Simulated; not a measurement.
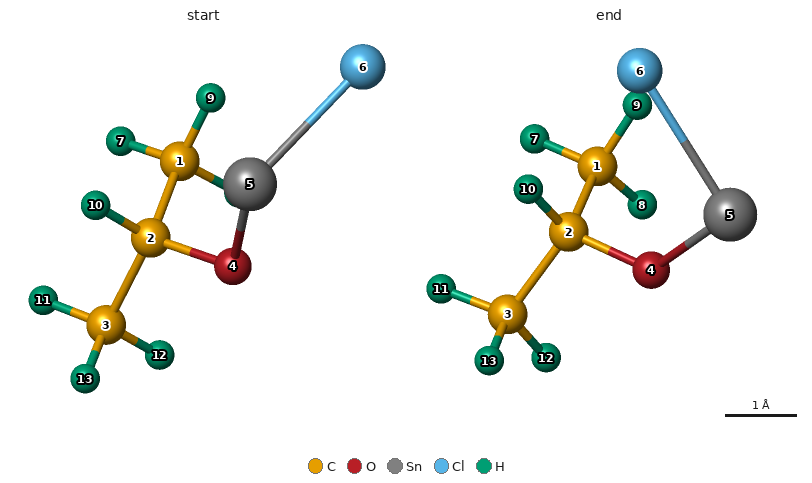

The structure of C3H7ClOSn (coarse preliminary run) before (left) and after (right) a relaxation, at one scale.

Style: ball-and-stick. Shown from a free direction.

The start comes from a force field.

Level of theory: RKS PBE-D4/def2-SVP. Set-up: force threshold 0.03 eV/Å; at most 200 steps.

Question: Describe what moved and what it gained.

Answer: The atom that moves furthest after the best rigid fit is Cl6 (1.94 Å). Largest moves by element: Cl 1.94 Å, Sn 1.17 Å, H 0.44 Å, O 0.31 Å, C 0.29 Å. Near-neighbour distances that change, for instance: O4–Sn5 1.934 → 2.017 Å, C1–H8 1.174 → 1.110 Å, Sn5–Cl6 2.379 → 2.435 Å, C2–O4 1.466 → 1.430 Å. Bond angles that change, for instance: C2–O4–Sn5 111.1° → 128.7°, O4–Sn5–Cl6 108.2° → 97.9°, C2–C1–H9 116.0° → 110.2°. Among other motions, groups turn about O4–Sn5 by about 95°. After 30 accepted moves (31 points after the start) the energy has fallen by 17.0 kcal/mol. The largest force component goes from 2.7 to 0.011 eV/Å. The line search rejected the trial step at point 26 of the run, counted from 0. The forces were under the threshold at step 12 (counted from 0), but the run went on from there.

Time and hardware: a run of the calculation behind this (13 atoms in its input) took 63 s of wall time on 4 threads of Arm Neoverse V2. The command was `dft run in.yaml --threads 4 --pin off --events-out ev --progress --plain --max-ram 11315MiB`. The host was shared with other jobs. The program was a development build.
